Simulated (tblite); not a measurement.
```xyz
16
charge 0, multiplicity 1
Cl    5.0515    0.0020    0.7673
Cl    3.5692    3.5685   -0.7663
Cl   -0.0020    5.0435    0.7677
Cl   -3.5679    3.5650   -0.7704
Cl   -5.0438    0.0006    0.7744
Cl   -3.5727   -3.5655   -0.7696
Cl   -0.0009   -5.0481    0.7645
Cl    3.5712   -3.5669   -0.7661
Cu    4.3013    1.7837    0.0066
Cu    1.7799    4.3011   -0.0042
Cu   -1.7833    4.3011   -0.0017
Cu   -4.3047    1.7828    0.0024
Cu   -4.3072   -1.7769   -0.0083
Cu   -1.7885   -4.3023    0.0058
Cu    1.7845   -4.3056   -0.0013
Cu    4.3090   -1.7777   -0.0076
```

What structure does this define?

It has 16 atoms: 8 copper and 8 chlorine (Cu8Cl8). This geometry has D4d symmetry. Coordination: 8 Cl bent; 8 Cu linear.

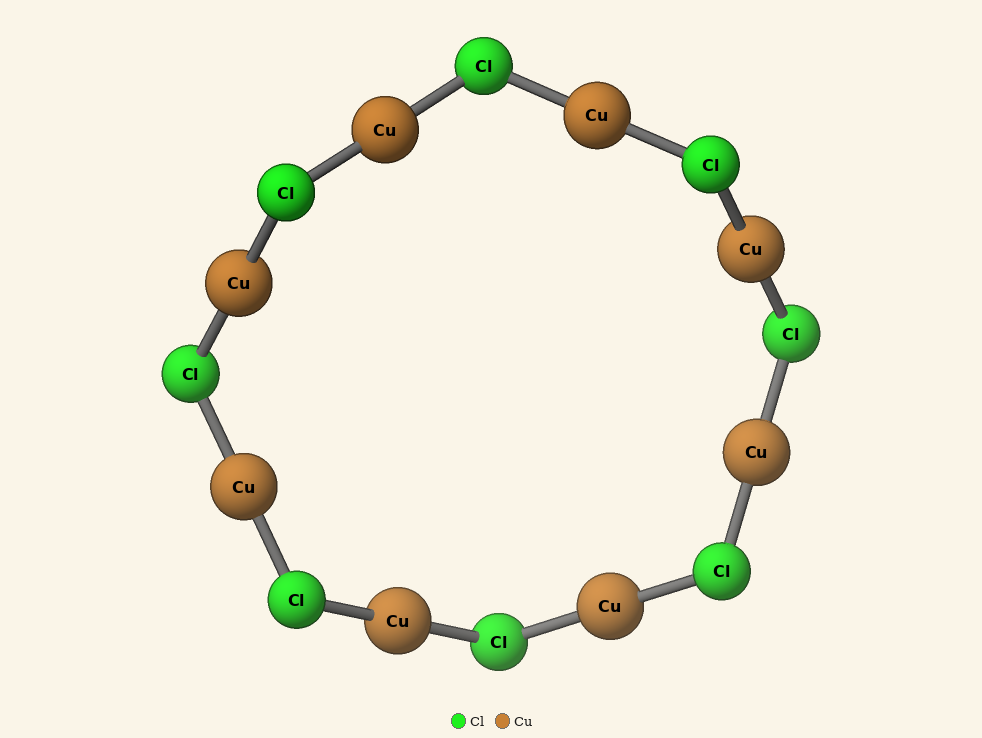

The picture comes from a calculation with tblite.

Run time: the GFN2-xTB harmonic vibrations run behind this (16 atoms in its input) took 2.3 s of wall time on 2 threads of Arm Neoverse V2, with a peak memory of 0.16 GiB. The host was shared, so the time is rough.
